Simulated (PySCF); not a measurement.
## A study: MgMe(OMe) (C2H6MgO)

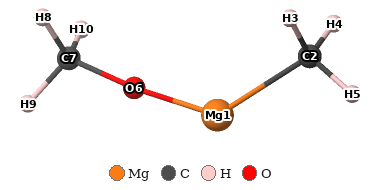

The molecule, with its atoms numbered as below. No frequency check shows the geometry to be a minimum.

Cartesian coordinates (Å):

```
Mg1      0.6246   -0.6013   -0.0003
C2       2.3937    0.4727    0.0001
H3       2.3874    1.1276    0.8637
H4       2.4250    1.0710   -0.9033
H5       3.2576   -0.1792    0.0396
O6      -1.0137   -0.1504    0.0008
C7      -2.3040    0.3500   -0.0003
H8      -2.4501    1.0536    0.8302
H9      -3.0287   -0.4685    0.1080
H10     -2.5155    0.8774   -0.9396
```

### 1. Bonding charge

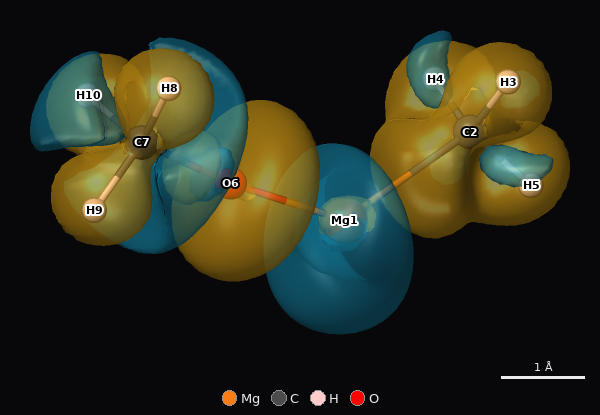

Deformation density (molecule less spherical, spin-averaged free atoms at the same positions), surfaces at ±0.04 e/Å³; yellow: gain, teal: loss.

Method: TPSS/def2-SVPD; geometry: GFN2-xTB; program: PySCF.

**Describe the bonding that the map shows.**

C7–H10: +0.68 e/Å³ at the bond critical point (bond length 1.10 Å). C7–H8: +0.68 e/Å³ at the bond critical point (bond length 1.10 Å). C7–H9: +0.68 e/Å³ at the bond critical point (bond length 1.10 Å). C2–H5: +0.59 e/Å³ at the bond critical point (bond length 1.08 Å). C2–H3: +0.59 e/Å³ at the bond critical point (bond length 1.08 Å). C2–H4: +0.59 e/Å³ at the bond critical point (bond length 1.08 Å). O6–C7: +0.11 e/Å³ at the bond critical point (bond length 1.38 Å); up to 0.6 Å beside the axis the gain reaches +0.31 e/Å³. Mg1–C2: +0.07 e/Å³ at the bond critical point (bond length 2.07 Å). Mg1–O6: −0.02 e/Å³ at the bond critical point (bond length 1.70 Å); up to 0.6 Å beside the axis the gain reaches +0.19 e/Å³. In all, 2.2 electrons gather in the regions of gain relative to the promolecule. A small or negative value marks a very polar bond, one between electron-rich atoms, whose free-atom densities already overlap strongly, a long bond to a heavier atom, or a closed-shell contact such as a hydrogen bond.

**Where do the Hirshfeld charges lie?**

The highest Hirshfeld charge is on Mg1 (+0.63 e), the lowest on O6 (−0.40 e).

| atom | charge (e) |
| --- | --- |
| Mg1 | +0.63 |
| C2 | −0.29 |
| H3 | +0.01 |
| H4 | +0.01 |
| H5 | 0.00 |
| O6 | −0.40 |
| C7 | −0.03 |
| H8 | +0.02 |
| H9 | +0.01 |
| H10 | +0.02 |

### 2. Local ionisation energy

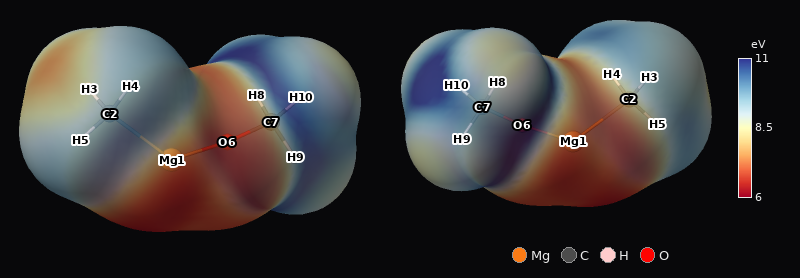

Average local ionisation energy on the surface of electron density 0.001 a.u. (back view left, front view right).

**Locate the minima of the map.**

The lowest value is 6.2 eV, 1.9 Å from Mg1. Further minima include 7.4 eV, near H5 (1.93 Å), H4 (1.95 Å), C2 (2.06 Å) and H3 (2.08 Å); 8.4 eV, 1.4 Å from H9. For comparison, the highest occupied orbital lies at −5.5 eV.

**What volume does the surface enclose, and what is the dipole moment?**

About 108 Å³; the dipole moment is 2.5 D.

### 3. In an electric field

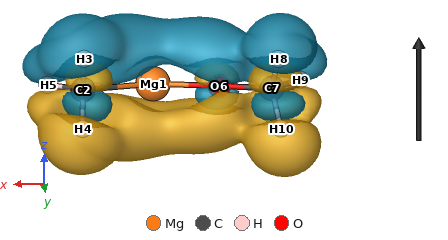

Change of the electron density in a uniform field of 0.51 V/Å along +z (arrow), surfaces at ±0.002 e/Å³ (yellow: gain, teal: loss).

PySCF calculation, PBE/def2-SVPD, gas phase; geometry: GFN2-xTB.

**What dipole is induced, and what polarisability does it imply?**

The induced dipole is 1.31 D (along the field); α along this axis, from the fields in both directions, is 52 bohr³ (7.7 Å³).

**Which atoms gain and lose the most charge?**

Electrons gather most on H10 (Hirshfeld charge changes by −0.019 e) and leave H3 most (+0.018 e); 0.134 electrons are displaced in all.

The PySCF runs shown took 36 s and 41 s on 1 thread of Arm Neoverse V1, on a shared host.
